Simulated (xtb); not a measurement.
**Molecular dynamics, with input and output: InNH₃SCl**

InNH₃SCl, SMILES [NH2][In]([SH])[Cl], computed with GFN2-xTB (xtb 6.7.1).

The starting geometry was optimised with GFN2-xTB.

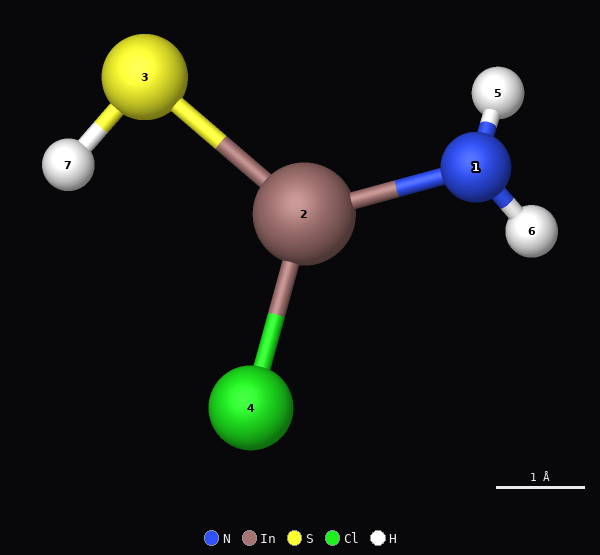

**Figure 1.** The input geometry (ball-and-stick view, seen on its broad side; atoms are numbered from 1 in the order of the input). Sticks mark near contacts.

### Key numbers

- outcome: finished
- trajectory: 10 frames kept, 180 fs
- electrons treated: 24
- potential energy (first step): −13.531821 hartree
- dispersion energy (first step): −0.004418 hartree
- basis functions (first step): 37
- hardware: 1 thread of Intel Xeon @ 2.50GHz (Skylake/Cascade Lake), 189 GiB of memory available, shared host
- wall time: 7.1 s
- peak memory: 0.072 GiB

Settings noted for this run: method = gfn2-xtb; task = md; geo = {"prev": "A"}; x = {"md_temperature": 500, "md_time": 0.2, "time_step": 0.5, "md_dump": 20, "hydrogen_mass": 1, "shake": 0, "nvt": "false"}. So short a trajectory is not equilibrated.

### The input (input.xyz)
```
7

N     -0.86436600     1.54939100    -0.22423700
In     0.04642100    -0.29562600    -0.14372000
S      2.04399900    -0.78754700     1.12528100
Cl    -0.66116000    -1.95827400    -1.57223000
H     -0.80230800     2.04034600     0.66316500
H     -1.85033800     1.46104500    -0.45395800
H      2.08775200    -2.00933500     0.60568900
```

### File .CHRG
```
0
```

### File .UHF
```
0
```

### File detailed.inp
```
$md
   temp=500
   time=0.2
   step=0.5
   dump=20
   hmass=1
   shake=0
   nvt=false
$end
```

Run as:
```bash
xtb input.xyz --md -I detailed.inp -P 1 | tee xtb.out
```

### What the program printed
```
* xtb version 6.7.1
   ID    Z sym.   atoms
    1    7 N      1
    2   49 In     2
    3   16 S      3
    4   17 Cl     4
    5    1 H      5-7

           -------------------------------------------------
          |                Calculation Setup                |
           -------------------------------------------------

          program call               : xtb input.xyz --md -I detailed.inp -P 1
          coordinate file            : input.xyz
          omp threads                :                     1

           -------------------------------------------------
          |                 G F N 2 - x T B                 |
           -------------------------------------------------

      * Hamiltonian:
        H0-scaling (s, p, d)           1.850000    2.230000    2.230000
        zeta-weighting                 0.500000
      * Dispersion:
        s8                             2.700000
        a1                             0.520000
        a2                             5.000000
        s9                             5.000000
      * Repulsion:
        kExp                           1.500000    1.000000
        rExp                           1.000000
      * Coulomb:
        alpha                          2.000000
        third order                    shell-resolved
        anisotropic                    true
        a3                             3.000000
        a5                             4.000000
        cn-shift                       1.200000
        cn-exp                         4.000000
        max-rad                        5.000000

          ...................................................
          :                      SETUP                      :
          :.................................................:
          :  # basis functions                  37          :
          :  # atomic orbitals                  34          :
          :  # shells                           14          :
          :  # electrons                        24          :
          :  max. iterations                   250          :
          :  Hamiltonian                  GFN2-xTB          :
          :  restarted?                      false          :
          :  GBSA solvation                  false          :
          :  PC potential                    false          :
          :  electronic temp.          300.0000000     K    :
          :  accuracy                    1.0000000          :
          :  -> integral cutoff          0.2500000E+02      :
          :  -> integral neglect         0.1000000E-07      :
          :  -> SCF convergence          0.1000000E-05 Eh   :
          :  -> wf. convergence          0.1000000E-03 e    :
          :  Broyden damping             0.4000000          :
          :  net charge                          0          :
          :  unpaired electrons                  0          :
          ...................................................

 iter      E             dE          RMSdq      gap      omega  full diag
   1    -13.3998384 -0.133998E+02  0.147E+01    2.05       0.0  T
   2    -13.5077908 -0.107952E+00  0.100E+01    2.24       1.0  T
   3    -13.5864120 -0.786212E-01  0.656E+00    2.63       1.0  T
   4    -13.5401700  0.462420E-01  0.500E+00    2.17       1.0  T
   5    -13.5867036 -0.465336E-01  0.908E-01    2.50       1.0  T
   6    -13.5871540 -0.450392E-03  0.735E-01    2.51       1.0  T
   7    -13.5874595 -0.305548E-03  0.171E-01    2.55       1.0  T
   8    -13.5874761 -0.165129E-04  0.781E-02    2.54       1.0  T
   9    -13.5874807 -0.464575E-05  0.526E-02    2.54       1.0  T
  10    -13.5874873 -0.658523E-05  0.395E-02    2.54       1.0  T
  11    -13.5874879 -0.562509E-06  0.770E-03    2.54       4.9  T
  12    -13.5874879 -0.498582E-07  0.581E-03    2.54       6.5  T
  13    -13.5874879 -0.140700E-07  0.138E-03    2.54      27.4  T
  14    -13.5874879 -0.313297E-08  0.703E-04    2.54      53.7  T
  15    -13.5874879 -0.564894E-09  0.518E-04    2.54      73.0  T

   *** convergence criteria satisfied after 15 iterations ***

         #    Occupation            Energy/Eh            Energy/eV
      -------------------------------------------------------------
         1        2.0000           -1.0554394             -28.7200
       ...           ...                  ...                  ...
         6        2.0000           -0.5063315             -13.7780
         7        2.0000           -0.4601218             -12.5206
         8        2.0000           -0.4429307             -12.0528
         9        2.0000           -0.4407190             -11.9926
        10        2.0000           -0.4333879             -11.7931
        11        2.0000           -0.4130452             -11.2395
        12        2.0000           -0.4045784             -11.0091 (HOMO)
        13                         -0.3112436              -8.4694 (LUMO)
        14                         -0.1678596              -4.5677
        15                         -0.1554957              -4.2313
        16                         -0.0626187              -1.7039
        17                         -0.0322320              -0.8771
       ...                                ...                  ...
        34                          1.1391930              30.9990
      -------------------------------------------------------------
                  HL-Gap            0.0933347 Eh            2.5398 eV
             Fermi-level           -0.3579110 Eh           -9.7393 eV

 SCC (total)                   0 d,  0 h,  0 min,  0.039 sec
 SCC setup                      ...        0 min,  0.000 sec (  0.367%)
 Dispersion                     ...        0 min,  0.000 sec (  0.178%)
 classical contributions        ...        0 min,  0.000 sec (  0.057%)
 integral evaluation            ...        0 min,  0.005 sec ( 13.922%)
 iterations                     ...        0 min,  0.025 sec ( 62.405%)
 molecular gradient             ...        0 min,  0.009 sec ( 22.411%)
 printout                       ...        0 min,  0.000 sec (  0.567%)

         :::::::::::::::::::::::::::::::::::::::::::::::::::::
         ::                     SUMMARY                     ::
         :::::::::::::::::::::::::::::::::::::::::::::::::::::
         :: total energy             -13.531820547684 Eh    ::
         :: gradient norm              0.000028166363 Eh/a0 ::
         :: HOMO-LUMO gap              2.539767773679 eV    ::
         ::.................................................::
         :: SCC energy               -13.587480268591 Eh    ::
         :: -> isotropic ES            0.028124289057 Eh    ::
         :: -> anisotropic ES          0.000242563287 Eh    ::
         :: -> anisotropic XC          0.005228577968 Eh    ::
         :: -> dispersion             -0.004417922712 Eh    ::
         :: repulsion energy           0.055659720907 Eh    ::
         :: add. restraining           0.000000000000 Eh    ::
         :: total charge              -0.000000000000 e     ::
         :::::::::::::::::::::::::::::::::::::::::::::::::::::

           -------------------------------------------------
          |                Property Printout                |
           -------------------------------------------------

    * Orbital Energies and Occupations

         #    Occupation            Energy/Eh            Energy/eV
      -------------------------------------------------------------
         1        2.0000           -1.0554394             -28.7200
         2        2.0000           -0.7251312             -19.7318
         3        2.0000           -0.6128055             -16.6753
         4        2.0000           -0.5706090             -15.5271
         5        2.0000           -0.5234853             -14.2448
         6        2.0000           -0.5063315             -13.7780
         7        2.0000           -0.4601218             -12.5206
         8        2.0000           -0.4429307             -12.0528
         9        2.0000           -0.4407190             -11.9926
        10        2.0000           -0.4333879             -11.7931
        11        2.0000           -0.4130452             -11.2395
        12        2.0000           -0.4045784             -11.0091 (HOMO)
        13                         -0.3112436              -8.4694 (LUMO)
        14                         -0.1678596              -4.5677
        15                         -0.1554957              -4.2313
        16                         -0.0626187              -1.7039
        17                         -0.0322320              -0.8771
        18                         -0.0260811              -0.7097
        19                         -0.0132513              -0.3606
        20                         -0.0014630              -0.0398
        21                          0.0116873               0.3180
        22                          0.0180421               0.4910
        23                          0.0214962               0.5849
       ...                                ...                  ...
        34                          1.1391930              30.9990
      -------------------------------------------------------------
                  HL-Gap            0.0933347 Eh            2.5398 eV
             Fermi-level           -0.3579110 Eh           -9.7393 eV

     #   Z          covCN         q      C6AA      α(0)
     1   7 N        2.520    -0.372    29.642     8.085
     2  49 In       2.461     0.222   279.993    32.136
     3  16 S        1.780    -0.235   151.113    20.691
     4  17 Cl       0.787    -0.178   104.584    15.644
     5   1 H        0.868     0.185     1.185     1.705
     6   1 H        0.869     0.183     1.196     1.713
     7   1 H        0.924     0.195     1.123     1.657

 Mol. C6AA /au·bohr⁶  :       2278.707744
 Mol. C8AA /au·bohr⁸  :     152772.609913
 Mol. α(0) /au        :         81.630542

Wiberg/Mayer (AO) data.
largest (>0.10) Wiberg bond orders for each atom

 ---------------------------------------------------------------------------
     #   Z sym  total        # sym  WBO       # sym  WBO       # sym  WBO
 ---------------------------------------------------------------------------
     1   7 N    3.201 --     2 In   0.976     5 H    0.924     6 H    0.924
                             3 S    0.223     4 Cl   0.153
     2  49 In   3.048 --     4 Cl   1.022     1 N    0.976     3 S    0.923
     3  16 S    2.235 --     2 In   0.923     7 H    0.910     1 N    0.223
                             4 Cl   0.176
     4  17 Cl   1.354 --     2 In   1.022     3 S    0.176     1 N    0.153
     5   1 H    0.966 --     1 N    0.924
     6   1 H    0.966 --     1 N    0.924
     7   1 H    0.961 --     3 S    0.910
 ---------------------------------------------------------------------------

Topologies differ in total number of bonds
Writing topology from bond orders to xtbtopo.mol

molecular dipole:
                 x           y           z       tot (Debye)
 q only:       -0.210       0.271       0.423
   full:       -0.596       0.123       0.351       1.786
molecular quadrupole (traceless):
                xx          xy          yy          xz          yz          zz
 q only:        1.478      -5.209       1.428      -2.665      -1.650      -2.906
  q+dip:        0.826      -5.222       2.038      -4.127       0.788      -2.863
   full:        1.292      -4.522       0.777      -5.684       0.016      -2.068

           -------------------------------------------------
          | TOTAL ENERGY              -13.531820547684 Eh   |
          | GRADIENT NORM               0.000028166363 Eh/α |
          | HOMO-LUMO GAP               2.539767773679 eV   |
           -------------------------------------------------
           -------------------------------------------------
          |               Molecular Dynamics                |
           -------------------------------------------------
 trajectories on xtb.trj or xtb.trj.<n>

 MD time /ps        :    0.20
 dt /fs             :    0.50
 SCC accuracy       :    2.00
 temperature /K     :  500.00
 max steps          :   400
 block length (av.) :  5000
 dumpstep(trj) /fs  :   20.00    40
 dumpstep(coords)/fs: 1000.00  2000
 H atoms mass (amu) :     1
 # deg. of freedom  :    21
 SHAKE off
         time (ps)    <Epot>      Ekin   <T>   T     Etot       error
      0    0.00      0.00000   0.0760    0.    0.   -13.45582    0.0000
    200    0.10    -13.42771   0.0401  999. 1207.   -13.45629   -0.0052
 average properties
 Epot               :  -13.461622678346842
 Epot (accurate SCC):  -13.495209274764367
 Ekin               :   3.3698964979490285E-002
 Etot               :  -13.427923713367353
 T                  :   1013.4572887940059
 normal exit of md()

------------------------------------------------------------------------
------------------------------------------------------------------------
 total:
 *  cpu-time:     0 d,  0 h,  0 min,  5.544 sec
 * ratio c/w:     0.789 speedup
 SCF:
 *  cpu-time:     0 d,  0 h,  0 min,  0.020 sec
 * ratio c/w:     0.502 speedup
 MD:
 *  cpu-time:     0 d,  0 h,  0 min,  5.502 sec
 * ratio c/w:     0.791 speedup
```

### Standard error
```
normal termination of xtb
```

### Trajectory as extended XYZ (Å, eV, eV/Å), 10 frames, from step=0 to step=9
```
7
Properties=species:S:1:pos:R:3 step=0 time_fs=0.0 energy=-368.21960
N    -0.8644    1.5494   -0.2242
In    0.0464   -0.2956   -0.1437
S     2.0440   -0.7875    1.1253
Cl   -0.6612   -1.9583   -1.5722
H    -0.8023    2.0404    0.6632
H    -1.8503    1.4610   -0.4540
H     2.0878   -2.0093    0.6057
7
Properties=species:S:1:pos:R:3 step=1 time_fs=20.0 energy=-367.15299
N    -0.8359    1.5229   -0.3419
In    0.0537   -0.2979   -0.1086
S     1.9386   -0.8208    1.0344
Cl   -0.6117   -1.9050   -1.5254
H    -0.8837    2.0679    0.6126
H    -1.7868    1.1375   -0.8014
H     2.7407   -1.6152   -0.0509
7
Properties=species:S:1:pos:R:3 step=2 time_fs=40.0 energy=-367.15301
N    -0.9418    1.4894   -0.4189
In    0.0314   -0.2854   -0.0973
S     2.0305   -0.9001    1.0515
Cl   -0.5882   -1.8994   -1.5235
H    -0.5857    1.9895    0.5088
H    -1.4226    1.8124   -1.3267
H     2.3456   -0.8331   -0.2543
7
Properties=species:S:1:pos:R:3 step=3 time_fs=60.0 energy=-366.94032
N    -1.0195    1.5286   -0.4000
In   -0.0063   -0.2592   -0.0948
S     2.1569   -0.9672    1.0823
Cl   -0.5857   -1.9414   -1.5611
H    -0.5796    2.5325    0.0222
H    -0.7363    1.1649   -1.4326
H     2.9281   -0.6420    0.1316
7
Properties=species:S:1:pos:R:3 step=4 time_fs=80.0 energy=-366.67578
N    -1.0632    1.5713   -0.4776
In   -0.0153   -0.2472   -0.0805
S     2.2162   -1.0098    1.1062
Cl   -0.5946   -1.9808   -1.5976
H    -0.2105    2.2582   -0.0683
H    -1.4662    1.9589   -1.4658
H     3.3381   -0.3775    0.2229
7
Properties=species:S:1:pos:R:3 step=5 time_fs=100.0 energy=-367.25662
N    -0.9684    1.5845   -0.4577
In   -0.0039   -0.2471   -0.0852
S     2.1928   -1.0131    1.1054
Cl   -0.6012   -1.9893   -1.5957
H    -0.7043    2.6439   -0.2570
H    -1.8987    1.4884   -1.0766
H     2.6153   -0.0777    0.2507
7
Properties=species:S:1:pos:R:3 step=6 time_fs=120.0 energy=-367.54092
N    -0.8374    1.4421   -0.4038
In    0.0227   -0.2540   -0.0978
S     2.0515   -0.9527    1.0476
Cl   -0.6064   -1.9538   -1.5520
H    -1.0399    2.4411    0.0000
H    -1.8671    1.1805   -0.7032
H     2.7447    0.0251    0.6051
7
Properties=species:S:1:pos:R:3 step=7 time_fs=140.0 energy=-366.94538
N    -0.8845    1.4985   -0.4173
In    0.0676   -0.2926   -0.1128
S     1.9250   -0.8926    1.0068
Cl   -0.6226   -1.9014   -1.4942
H    -0.8900    1.6048    0.5267
H    -1.9658    1.5169   -0.4730
H     2.8282    0.3827    1.0258
7
Properties=species:S:1:pos:R:3 step=8 time_fs=160.0 energy=-367.46826
N    -0.9276    1.6245   -0.2361
In    0.0719   -0.3139   -0.1617
S     2.0123   -0.8790    1.0990
Cl   -0.6709   -1.9134   -1.4820
H    -1.1793    2.2434    0.3704
H    -1.7472    1.4405   -0.8924
H     1.9221    0.4801    1.2860
7
Properties=species:S:1:pos:R:3 step=9 time_fs=180.0 energy=-367.91057
N    -0.8355    1.6050   -0.1579
In    0.0540   -0.2914   -0.1967
S     2.1309   -0.8313    1.2204
Cl   -0.7601   -1.9973   -1.5414
H    -1.2755    1.8298    0.7036
H    -1.5822    1.4064   -0.8770
H     1.9822    0.0701    2.0800
```

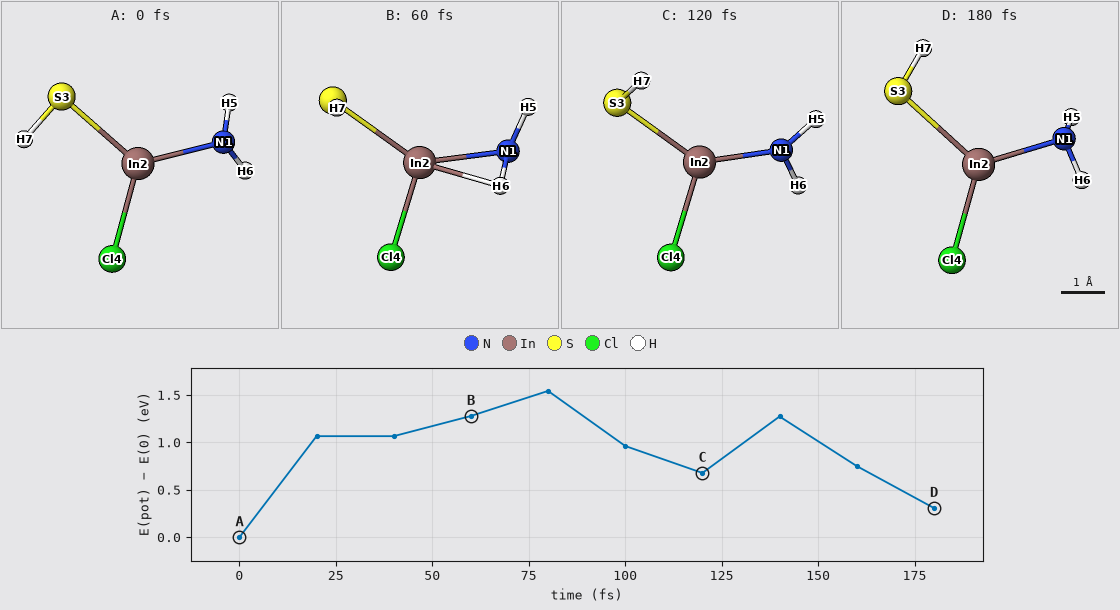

**Figure 2.** Frames of the molecular dynamics (ball-and-stick, seen at a tilt) above the curves, on which the letters mark them. The trajectory kept here has 10 frames over 180 fs. The potential energy ends 0.309 eV above its first value. After an unweighted best fit of the last frame on the first, the root-mean-square displacement is 0.80 Å, and H7 has moved furthest (1.60 Å).
